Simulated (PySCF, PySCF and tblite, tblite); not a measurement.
# C₉H₁₁Cl: telling isomers apart by computed NMR, part 4 of 4

PySCF and tblite. Atoms count from 0.

## 14. Shieldings, isomer A, conformer 2: X3LYP/cc-pVDZ

Job settings and geometry (Å):

```
{"job": {"xc": "X3LYP", "basis": "cc-pVDZ", "grid": 3, "kind": "nmr", "pop": false}, "charge": 0, "multiplicity": 1}
C      2.933779    -0.402252     0.397376
C      1.975842     0.183811    -0.303742
C      0.611129     0.525626     0.236060
C     -0.045976    -0.622201     1.046808
C     -1.358767    -0.894306     0.268835
C     -2.226600     0.332508     0.469707
C     -1.657108     1.312099    -0.230887
Cl    -2.101378     2.958823    -0.331254
C     -0.419841     0.761520    -0.906533
C     -0.888267    -0.676064    -1.179292
H      3.902533    -0.614005    -0.034385
H      2.807965    -0.695304     1.431687
H      2.158451     0.471149    -1.335926
H      0.696967     1.430024     0.851053
H      0.581794    -1.515788     1.047895
H     -0.244987    -0.333687     2.080041
H     -1.826044    -1.851651     0.500722
H     -3.084397     0.377834     1.121658
H     -0.040646     1.341308    -1.747540
H     -0.080000    -1.345417    -1.480001
H     -1.703368    -0.727085    -1.902751
```

The program printed:

```text
coarse grid: 18224 points
cycle   1  E = -809.4236300978  dE =  1.588e+00  |g| = 4.686e-01  |ddm| = 8.968e+00
cycle   2  E = -809.3937887232  dE =  2.984e-02  |g| = 5.928e-01  |ddm| = 2.067e+00
cycle   3  E = -809.4823187142  dE = -8.853e-02  |g| = 1.168e-01  |ddm| = 1.095e+00
cycle   4  E = -809.4855029560  dE = -3.184e-03  |g| = 4.504e-02  |ddm| = 2.516e-01
cycle   5  E = -809.4859795279  dE = -4.766e-04  |g| = 1.476e-02  |ddm| = 8.231e-02
cycle   6  E = -809.4860299413  dE = -5.041e-05  |g| = 3.908e-03  |ddm| = 3.034e-02
cycle   7  E = -809.4860336845  dE = -3.743e-06  |g| = 1.069e-03  |ddm| = 7.602e-03
final grid: 253832 points
cycle   8  E = -809.5223014843  dE = -4.669e-05  |g| = 7.211e-03  |ddm| = 7.826e-02
cycle   9  E = -809.5222903931  dE =  1.109e-05  |g| = 9.797e-03  |ddm| = 3.068e-02
cycle  10  E = -809.5223153974  dE = -2.500e-05  |g| = 8.697e-04  |ddm| = 1.786e-02
cycle  11  E = -809.5223155837  dE = -1.863e-07  |g| = 2.183e-04  |ddm| = 1.843e-03
cycle  12  E = -809.5223155959  dE = -1.217e-08  |g| = 5.435e-05  |ddm| = 4.557e-04
cycle  13  E = -809.5223155965  dE = -5.950e-10  |g| = 2.705e-05  |ddm| = 1.269e-04
converged SCF energy = -809.5223155965

GIAO shielding tensors (ppm)
atom      isotropic    diamagn.    paramagn.     s11        s22        s33       span
  0 C       78.448     253.782    -175.334    -29.215     90.550    174.008    203.224
  1 C       49.092     252.794    -203.702    -62.552     59.030    150.797    213.349
  2 C      150.575     247.267     -96.692    137.055    148.168    166.502     29.447
  3 C      152.362     248.998     -96.636    129.498    159.166    168.423     38.925
  4 C      147.348     247.498    -100.150    142.296    144.660    155.087     12.792
  5 C       62.875     252.834    -189.959    -29.311     61.999    155.937    185.248
  6 C       45.859     251.914    -206.056    -48.256     65.883    119.950    168.206
  7 Cl     791.851    1147.072    -355.221    615.632    771.402    988.520    372.887
  8 C      133.900     246.225    -112.324    126.239    132.230    143.231     16.992
  9 C      145.607     248.861    -103.254    125.434    148.204    163.183     37.749
 10 H       26.317      27.616      -1.300     23.316     25.484     30.150      6.834
 11 H       26.351      33.546      -7.195     22.067     25.224     31.763      9.696
 12 H       25.433      31.890      -6.457     21.491     24.470     30.338      8.846
 13 H       29.165      32.631      -3.466     24.464     28.594     34.438      9.974
 14 H       29.928      34.472      -4.544     25.419     28.645     35.720     10.301
 15 H       29.784      32.541      -2.757     25.896     27.676     35.780      9.884
 16 H       28.968      30.953      -1.985     24.959     26.408     35.539     10.580
 17 H       25.771      30.849      -5.079     24.299     25.107     27.906      3.607
 18 H       29.338      32.427      -3.089     25.577     28.806     33.630      8.053
 19 H       30.354      33.117      -2.763     25.718     28.267     37.078     11.360
 20 H       30.110      29.998       0.112     26.767     27.310     36.251      9.484
```

Wall time 46 s (1 thread of Arm Neoverse V2, shared host).

This run: HOMO -6.44 eV, LUMO 0.22 eV; dipole 1.50 D.

## 15. Single-point energy, isomer A, conformer 2: B97-D/cc-pVDZ

Changed since step 14:

```diff
@@ -1,2 +1,2 @@
-{"job": {"xc": "X3LYP", "basis": "cc-pVDZ", "grid": 3, "kind": "nmr", "pop": false}, "charge": 0, "multiplicity": 1}
+{"job": {"xc": "B97-D", "basis": "cc-pVDZ", "kind": "sp"}, "charge": 0, "multiplicity": 1}
 C      2.933779    -0.402252     0.397376
```

The program printed:

```text
coarse grid: 18224 points
cycle   1  E = -809.3657971838  dE =  1.218e+00  |g| = 5.800e-01  |ddm| = 9.288e+00
cycle   2  E = -809.2337297322  dE =  1.321e-01  |g| = 9.199e-01  |ddm| = 2.995e+00
cycle   3  E = -809.4524358120  dE = -2.187e-01  |g| = 2.060e-01  |ddm| = 1.771e+00
cycle   4  E = -809.4632400018  dE = -1.080e-02  |g| = 7.389e-02  |ddm| = 4.379e-01
cycle   5  E = -809.4645718142  dE = -1.332e-03  |g| = 2.484e-02  |ddm| = 1.367e-01
cycle   6  E = -809.4647141046  dE = -1.423e-04  |g| = 7.468e-03  |ddm| = 4.985e-02
cycle   7  E = -809.4647261486  dE = -1.204e-05  |g| = 3.631e-03  |ddm| = 1.606e-02
cycle   8  E = -809.4647297238  dE = -3.575e-06  |g| = 8.998e-04  |ddm| = 6.037e-03
final grid: 171712 points
cycle   9  E = -809.4745133373  dE = -1.025e-04  |g| = 8.784e-03  |ddm| = 1.219e-01
cycle  10  E = -809.4744644921  dE =  4.885e-05  |g| = 1.582e-02  |ddm| = 4.718e-02
cycle  11  E = -809.4745333857  dE = -6.889e-05  |g| = 2.017e-03  |ddm| = 3.020e-02
cycle  12  E = -809.4745343152  dE = -9.296e-07  |g| = 7.489e-04  |ddm| = 4.016e-03
cycle  13  E = -809.4745344572  dE = -1.420e-07  |g| = 1.884e-04  |ddm| = 1.331e-03
cycle  14  E = -809.4745344668  dE = -9.620e-09  |g| = 5.731e-05  |ddm| = 4.107e-04
cycle  15  E = -809.4745344676  dE = -7.576e-10  |g| = 2.201e-05  |ddm| = 1.147e-04
converged SCF energy = -809.4745344676
```

Wall time 39 s (1 thread of Arm Neoverse V2, shared host).

In short: HOMO -5.46 eV, LUMO -0.60 eV; dipole 1.48 D.

## 16. Shieldings, isomer A, conformer 3: X3LYP/cc-pVDZ

Job settings and geometry (Å):

```
{"job": {"xc": "X3LYP", "basis": "cc-pVDZ", "grid": 3, "kind": "nmr", "pop": false}, "charge": 0, "multiplicity": 1}
C      2.747742     0.293121    -0.178571
C      1.945259    -0.532770     0.473320
C      0.480449    -0.341568     0.752817
C     -0.378788    -1.407513     0.015615
C     -1.378624    -0.549407    -0.798892
C     -2.273591     0.130569     0.218811
C     -1.518942     1.043171     0.828833
Cl    -1.919588     2.067694     2.135901
C     -0.126859     0.992595     0.234007
C     -0.479179     0.626041    -1.216406
H      3.793092     0.057553    -0.327604
H      2.424713     1.239838    -0.589788
H      2.340465    -1.467401     0.865287
H      0.331240    -0.422669     1.836736
H      0.236548    -2.011538    -0.655161
H     -0.891772    -2.072252     0.712397
H     -1.888673    -1.092483    -1.594829
H     -3.293186    -0.152523     0.426352
H      0.485286     1.877119     0.404363
H      0.382597     0.322228    -1.812900
H     -1.027110     1.417137    -1.730760
```

The program printed:

```text
coarse grid: 18224 points
cycle   1  E = -809.4260226268  dE =  1.590e+00  |g| = 4.670e-01  |ddm| = 8.970e+00
cycle   2  E = -809.3968214400  dE =  2.920e-02  |g| = 5.905e-01  |ddm| = 2.063e+00
cycle   3  E = -809.4844912778  dE = -8.767e-02  |g| = 1.131e-01  |ddm| = 1.094e+00
cycle   4  E = -809.4874229050  dE = -2.932e-03  |g| = 4.502e-02  |ddm| = 2.459e-01
cycle   5  E = -809.4878975890  dE = -4.747e-04  |g| = 1.524e-02  |ddm| = 8.360e-02
cycle   6  E = -809.4879524264  dE = -5.484e-05  |g| = 3.603e-03  |ddm| = 3.060e-02
cycle   7  E = -809.4879556422  dE = -3.216e-06  |g| = 7.883e-04  |ddm| = 7.027e-03
final grid: 253832 points
cycle   8  E = -809.5237837525  dE = -4.736e-05  |g| = 7.346e-03  |ddm| = 7.667e-02
cycle   9  E = -809.5237712043  dE =  1.255e-05  |g| = 1.018e-02  |ddm| = 3.171e-02
cycle  10  E = -809.5237981234  dE = -2.692e-05  |g| = 9.065e-04  |ddm| = 1.864e-02
cycle  11  E = -809.5237983203  dE = -1.969e-07  |g| = 2.537e-04  |ddm| = 1.947e-03
cycle  12  E = -809.5237983353  dE = -1.492e-08  |g| = 9.570e-05  |ddm| = 5.264e-04
cycle  13  E = -809.5237983373  dE = -1.998e-09  |g| = 3.999e-05  |ddm| = 1.881e-04
cycle  14  E = -809.5237983377  dE = -3.981e-10  |g| = 7.826e-06  |ddm| = 6.702e-05
converged SCF energy = -809.5237983377

GIAO shielding tensors (ppm)
atom      isotropic    diamagn.    paramagn.     s11        s22        s33       span
  0 C       86.863     255.089    -168.227    -11.084     92.083    179.589    190.673
  1 C       52.350     252.775    -200.425    -63.655     57.015    163.690    227.345
  2 C      149.476     247.299     -97.822    139.211    144.203    165.015     25.804
  3 C      156.278     248.450     -92.172    140.223    160.205    168.406     28.183
  4 C      146.006     247.864    -101.858    139.830    144.016    154.171     14.341
  5 C       62.191     252.853    -190.663    -28.939     60.295    155.216    184.155
  6 C       44.365     252.346    -207.981    -50.562     64.588    119.071    169.633
  7 Cl     792.273    1147.288    -355.014    618.953    770.747    987.121    368.168
  8 C      139.735     247.433    -107.698    127.138    142.879    149.188     22.051
  9 C      145.892     249.690    -103.798    122.849    150.710    164.116     41.267
 10 H       26.730      27.440      -0.711     24.641     25.484     30.064      5.423
 11 H       26.684      35.296      -8.612     23.165     24.843     32.044      8.879
 12 H       25.217      29.747      -4.530     23.289     23.704     28.660      5.371
 13 H       29.372      32.225      -2.853     25.077     28.170     34.868      9.792
 14 H       30.305      32.618      -2.313     25.992     28.640     36.282     10.290
 15 H       30.139      31.272      -1.133     26.267     27.514     36.636     10.369
 16 H       28.875      30.843      -1.968     24.959     26.242     35.425     10.466
 17 H       25.728      30.877      -5.148     24.318     25.081     27.784      3.466
 18 H       28.952      33.989      -5.037     24.525     29.445     32.888      8.363
 19 H       30.031      34.514      -4.483     25.173     28.480     36.441     11.268
 20 H       30.064      31.026      -0.962     26.916     27.180     36.096      9.180
```

Run time: 49 s. Hardware: 1 thread of Arm Neoverse V2, shared host.

In short: HOMO -6.44 eV, LUMO 0.24 eV; dipole 1.60 D.

## 17. Single-point energy, isomer A, conformer 3: B97-D/cc-pVDZ

Changed since step 16:

```diff
@@ -1,2 +1,2 @@
-{"job": {"xc": "X3LYP", "basis": "cc-pVDZ", "grid": 3, "kind": "nmr", "pop": false}, "charge": 0, "multiplicity": 1}
+{"job": {"xc": "B97-D", "basis": "cc-pVDZ", "kind": "sp"}, "charge": 0, "multiplicity": 1}
 C      2.747742     0.293121    -0.178571
```

The program printed:

```text
coarse grid: 18224 points
cycle   1  E = -809.3677800817  dE =  1.219e+00  |g| = 5.787e-01  |ddm| = 9.291e+00
cycle   2  E = -809.2365497709  dE =  1.312e-01  |g| = 9.193e-01  |ddm| = 2.999e+00
cycle   3  E = -809.4546390935  dE = -2.181e-01  |g| = 1.998e-01  |ddm| = 1.775e+00
cycle   4  E = -809.4646164586  dE = -9.977e-03  |g| = 7.458e-02  |ddm| = 4.299e-01
cycle   5  E = -809.4659844733  dE = -1.368e-03  |g| = 2.513e-02  |ddm| = 1.393e-01
cycle   6  E = -809.4661357110  dE = -1.512e-04  |g| = 6.478e-03  |ddm| = 4.932e-02
cycle   7  E = -809.4661456741  dE = -9.963e-06  |g| = 2.382e-03  |ddm| = 1.403e-02
final grid: 171712 points
cycle   8  E = -809.4756380478  dE = -9.700e-05  |g| = 1.041e-02  |ddm| = 1.244e-01
cycle   9  E = -809.4755491735  dE =  8.887e-05  |g| = 2.062e-02  |ddm| = 5.502e-02
cycle  10  E = -809.4756658295  dE = -1.167e-04  |g| = 2.437e-03  |ddm| = 3.655e-02
cycle  11  E = -809.4756673878  dE = -1.558e-06  |g| = 7.196e-04  |ddm| = 4.591e-03
cycle  12  E = -809.4756675227  dE = -1.348e-07  |g| = 1.517e-04  |ddm| = 1.311e-03
cycle  13  E = -809.4756675285  dE = -5.838e-09  |g| = 4.851e-05  |ddm| = 3.391e-04
cycle  14  E = -809.4756675290  dE = -5.266e-10  |g| = 1.873e-05  |ddm| = 1.015e-04
converged SCF energy = -809.4756675290
```

Wall time 38 s (1 thread of Arm Neoverse V2, shared host).

This run: HOMO -5.46 eV, LUMO -0.56 eV; dipole 1.58 D.

## 18. Boltzmann average, isomer A: properties at X3LYP/cc-pVDZ

Job settings and geometry (Å):

```
{"job": {"study": "conf", "smiles": "C=C[C@@H]1C[C@H]2C=C(Cl)[C@@H]1C2", "search": {"seed": 8950, "n_embed": 60, "ff_keep": 14, "window": 2.5, "nmax": 6, "temps": [250, 298.15, 350], "t_ref": 298.15, "order": 0.001}, "level": {"nmr": {"xc": "X3LYP", "basis": "cc-pVDZ", "grid": 3}, "sp": {"xc": "B97-D", "basis": "cc-pVDZ"}, "alter": {"geometry": "GFN1-xTB"}, "change": "X3LYP/cc-pVDZ; energies B97-D/cc-pVDZ; grid level 3; GFN1-xTB geometries"}, "kind": "conf"}, "charge": 0, "multiplicity": 1}
C      3.114717    -0.012754     0.233852
C      1.924831    -0.320119    -0.257786
C      0.633507     0.081142     0.390579
C     -0.280900    -1.130751     0.709650
C     -1.585771    -0.803723    -0.059996
C     -2.177615     0.419323     0.612639
C     -1.383185     1.442289     0.298690
Cl    -1.461508     3.064161     0.829042
C     -0.260703     0.924843    -0.573817
C     -1.014252    -0.172502    -1.340259
H      4.031239    -0.314181    -0.255252
H      3.233729     0.553086     1.149279
H      1.839768    -0.890180    -1.179272
H      0.845731     0.657993     1.297988
H      0.154769    -2.061750     0.339618
H     -0.458765    -1.231595     1.781392
H     -2.258527    -1.652920    -0.181356
H     -3.034084     0.405340     1.267625
H      0.281293     1.671494    -1.152665
H     -0.365013    -0.842790    -1.905953
H     -1.788182     0.230538    -1.995389
```

The program printed:

```text
conformer  sym    E(xTB)   E(DFT)   G(298.15 K)  weight  dipole/D
    1     C1      0.000    0.000    0.000   0.7744    1.567
    2     C1      1.091    1.914    1.693   0.0444    1.481
    3     C1      0.975    0.714    0.861   0.1812    1.577

mean shielding (ppm) by class
class atoms           250 K   298.15 K      350 K
  0 C  0             82.829      82.92     82.977
  1 C  1             52.263     52.204     52.137
  2 C  2            145.566    145.837    146.099
  3 C  3            156.363     156.28    156.187
  4 C  4            146.752    146.731    146.715
  5 C  5              62.88     62.849     62.823
  6 C  6             44.761     44.766     44.775
  7 Cl 7            791.876    791.893    791.908
  8 C  8            135.258    135.428     135.57
  9 C  9            146.336    146.302    146.269
 10 H  10            26.724     26.717     26.708
 11 H  11            26.464     26.472     26.478
 12 H  12            25.683     25.657     25.634
 13 H  13            29.426     29.419     29.411
 14 H  14            30.278     30.272     30.265
 15 H  15            30.127      30.12     30.113
 16 H  16            28.925     28.923     28.923
 17 H  17            25.787     25.784     25.781
 18 H  18            29.303     29.288     29.275
 19 H  19            30.193     30.189     30.187
 20 H  20            30.059      30.06     30.062
```

Run time: 4.3 min. Hardware: 1 thread of Arm Neoverse V2, shared host. This counts the runs that the step sums up.

Against the first level, at 298 K (shieldings, ppm; largest changes first):

```csv
atoms,PBE0/6-31G*,X3LYP/cc-pVDZ,change
C6,55.7,44.8,-10.9
Cl7,802,792,-11
C1,59.9,52.2,-7.7
C8,142.3,135.4,-6.9
C2,152.2,145.8,-6.4
C4,152.9,146.7,-6.1
C5,68.6,62.8,-5.8
C3,161.2,156.3,-5.0
C9,150.6,146.3,-4.3
C0,86.7,82.9,-3.8
```

Weights: from PBE0/6-31G* energies 1: 75 %, 2: 5 %, 3: 20 %; from B97-D/cc-pVDZ energies 1: 77 %, 2: 4 %, 3: 18 % (with a dispersion term where the level has one and the same thermal terms, so they don't follow from the SCF energies alone). Times: 92 s and 4.3 min.

## 19. The test of assignment

Job settings and geometry (Å):

```
{"job": {"study": "set", "relation": "diastereomers", "members": [{"smiles": "[CH2:1]=[CH:2][C@@H:3]1[CH2:4][C@H:5]2[CH:6]=[C:7]([Cl:8])[C@@H:9]1[CH2:10]2"}, {"smiles": "[CH2:1]=[CH:2][C@H:3]1[CH2:4][C@H:5]2[CH:6]=[C:7]([Cl:8])[C@@H:9]1[CH2:10]2"}], "charge": 0, "search": {"seed": 8950, "n_embed": 60, "ff_keep": 14, "window": 2.5, "nmax": 6, "temps": [250, 298.15, 350], "t_ref": 298.15, "order": 0.001}, "level": {"nmr": {"xc": "PBE0", "basis": "6-31G*"}}, "dp4": {"C": [2.0, 10], "H": [0.12, 10]}, "second_levels": [{"nmr": {"xc": "X3LYP", "basis": "cc-pVDZ", "grid": 3}, "wide": true, "sp": {"xc": "B97-D", "basis": "cc-pVDZ"}, "alter": {"geometry": "GFN1-xTB"}, "change": "X3LYP/cc-pVDZ; energies B97-D/cc-pVDZ; grid level 3; GFN1-xTB geometries"}], "kind": "set"}, "charge": 0, "multiplicity": 1}
C      3.112150    -0.013564     0.233547
C      1.920959    -0.314008    -0.249309
C      0.630838     0.082713     0.390923
C     -0.281623    -1.126020     0.705435
C     -1.584903    -0.800599    -0.060131
C     -2.172822     0.416869     0.610523
C     -1.381401     1.436456     0.293283
Cl    -1.460856     3.057249     0.833509
C     -0.261516     0.920146    -0.575189
C     -1.012512    -0.175332    -1.336819
H      4.021016    -0.316766    -0.257611
H      3.228638     0.548753     1.145571
H      1.836537    -0.880298    -1.167389
H      0.847361     0.661797     1.291373
H      0.156086    -2.050743     0.329177
H     -0.457144    -1.240045     1.773470
H     -2.260200    -1.644627    -0.174389
H     -3.023539     0.409524     1.264231
H      0.279718     1.666063    -1.150095
H     -0.364268    -0.845785    -1.896313
H     -1.781439     0.225160    -1.995189
```

The program printed:

```text
isomer  G rel   conformers  SMILES
A     0.071      3   C=C[C@@H]1C[C@H]2C=C(Cl)[C@@H]1C2
B     0.000      2   C=C[C@H]1C[C@H]2C=C(Cl)[C@@H]1C2

signals of isomer A at the second level: probabilities [1.0, 0.0]
```

The 2 candidates (diastereomers), with energies and dipoles from their ensembles above, at 298 K; shieldings at PBE0/6-31G*:

```csv
isomer,SMILES,conformers,ΔE,ΔG,μ rms (D)
A,C=C[C@@H]1C[C@H]2C=C(Cl)[C@@H]1C2,3,0.31,0.07,1.80
B,C=C[C@H]1C[C@H]2C=C(Cl)[C@@H]1C2,2,0.00,0.00,1.92
```

Energies in kcal/mol.

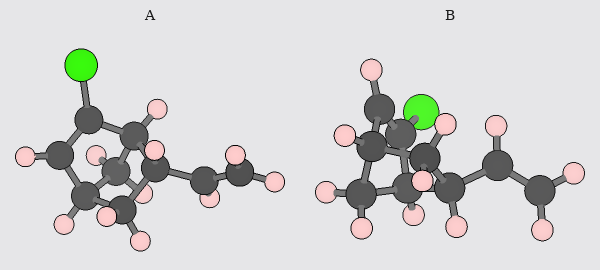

The leading conformer of each candidate.

The signals of isomer A, computed at a second level (X3LYP/cc-pVDZ on GFN1-xTB geometries), stand in for a spectrum. The test takes 9 C values, 11 H values (hydrogens on carbon alone). Each candidate's shieldings are matched to them by assigned atoms (like hydrogens of one group may swap) by a straight-line fit, or by a shift alone where signals are few or close (slope 1; a small slope inflates the errors), and the errors are weighed by Student-t tails (C: width 2.0 ppm, H: width 0.12 ppm).

```csv
candidate,C slope,C mean error,C largest,H slope,H mean error,H largest,P(C),P(H),P(all)
A,0.98,1.4,3.2,0.97,0.05,0.08,99.9,100.0,100.0
B,0.96,2.6,5.3,0.96,0.20,0.47,0.1,0.0,0.0
```

Errors in ppm, probabilities in per cent.

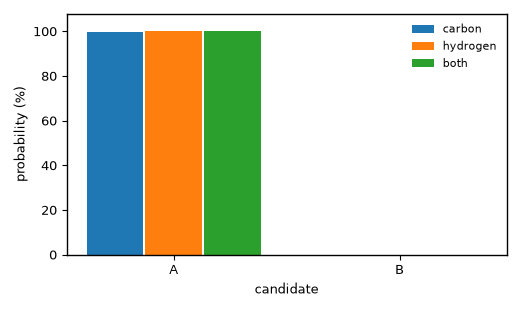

Probabilities for the signals of isomer A.

Residual dipolar couplings of isomer A's ensemble (a model order matrix), fitted to each candidate's leading conformer, give Q = A 0.04, B 0.57.

## 20. Results

The summary covers parts 1 to 4.

```
                                           quantity                                                                 value
                               conformers, isomer A                   3; the first in weight is no. 1 (C1), 75 % at 298 K
                  root-mean-square dipole, isomer A                                                                1.80 D
        averaged ¹³C shifts, isomer A (PBE0/6-31G*)          140.7, 136.5, 127.8, 109.7, 54.1, 45.8, 44.1, 43.5, 35.1 ppm
         averaged ¹H shifts, isomer A (PBE0/6-31G*)  6.12, 5.85, 5.19, 5.06, 2.82, 2.48, 2.47, 1.79, 1.69, 1.61, 1.59 ppm
                               conformers, isomer B                   2; the first in weight is no. 1 (C1), 93 % at 298 K
                  root-mean-square dipole, isomer B                                                                1.92 D
        averaged ¹³C shifts, isomer B (PBE0/6-31G*)          137.8, 136.7, 127.2, 110.5, 55.2, 49.7, 44.7, 43.4, 34.0 ppm
         averaged ¹H shifts, isomer B (PBE0/6-31G*)  5.96, 5.90, 5.20, 5.02, 2.87, 2.79, 2.61, 2.14, 1.84, 1.36, 1.16 ppm
                              lowest in free energy                              A, B, within 0.5 kcal/mol of one another
signals of A (X3LYP/cc-pVDZ on GFN1-xTB geometries)                                                     best fit A, 100 %
```

Conformer 1 leads for isomer A with 75 % at 298 K, and its share goes from 80 % at 250 K to 70 % at 350 K. Among conformers of isomer A over 5 %, H12 differs by 0.53 ppm, while the average moves by 0.05 ppm from 250 to 350 K. At 298 K conformer 1 holds 93 % of the ensemble for isomer B (96 % at 250 K, 91 % at 350 K). Among conformers of isomer B over 5 %, H12 differs by 0.69 ppm, while the average moves by 0.04 ppm from 250 to 350 K. Between PBE0/6-31G* and X3LYP/cc-pVDZ, C6 of isomer A changes most, by 10.9 ppm of raw shielding (the geometries differ too); the energies behind both averages, dispersion terms included where typed, rank the same conformer first. The test names the right isomer, A, with 100 %. The stand-in spectrum is computed, so it shares conformers and some errors with the candidates; a measured one would test harder.
